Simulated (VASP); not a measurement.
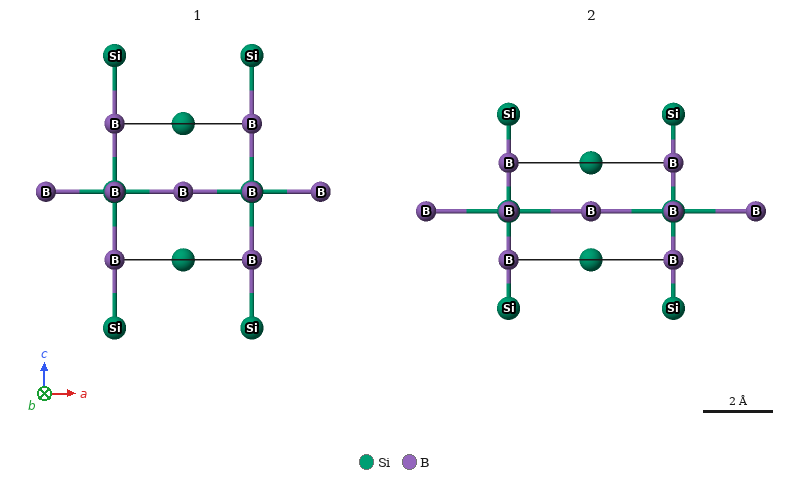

Two geometries of solid Si₂B₃ (a generated structure, set up in P4/mmm), drawn at one scale. One is the start of a relaxation, the other its converged end. Style: ball-and-stick. Shown: the cell of the calculation, along the b axis.

All numbers below come from Kohn-Sham DFT of a periodic cell, PBE, VASP PAW PBE potentials, recommended in VASP 6.6.1. (plane-wave cutoff 520 eV; k-point mesh 4 × 4 × 6; occupations gaussian; smearing width 0.15 eV; no spin polarisation)

Question: Which geometry has the lower energy?

Answer: Structure 1 is the relaxed one. The run lets cell and atoms move. No atom moves by more than 0.005 Å relative to the cell. The volume changes by −2.6 %, with a = b 4.800 → 3.999 Å (−16.7 %), c 2.825 → 3.965 Å (+40.4 %). Among the contacts that change: Si–Si 2.825 → 3.965 Å, B–Si 1.412 → 1.983 Å, B–Si 2.400 → 1.999 Å. The space group stays P4/mmm (No. 123). After 12 geometry steps the energy has fallen by 1832 meV per atom. All forces vanish by symmetry, so only the cell relaxes. Pressure: 44.74 GPa at the start and −0.73 GPa at the end. It ran on 1 thread of Intel(R) Xeon(R) 6975P-C (Granite Rapids), with other jobs on the host.

Cost: the PBE cell relaxation behind this (5 atoms in its input) took 30 s of wall time on one MPI rank of Intel Xeon 6975P-C (Granite Rapids). Launch command: `mpirun -np 1 vasp_std > vasp.out`. The machine was shared with other jobs.
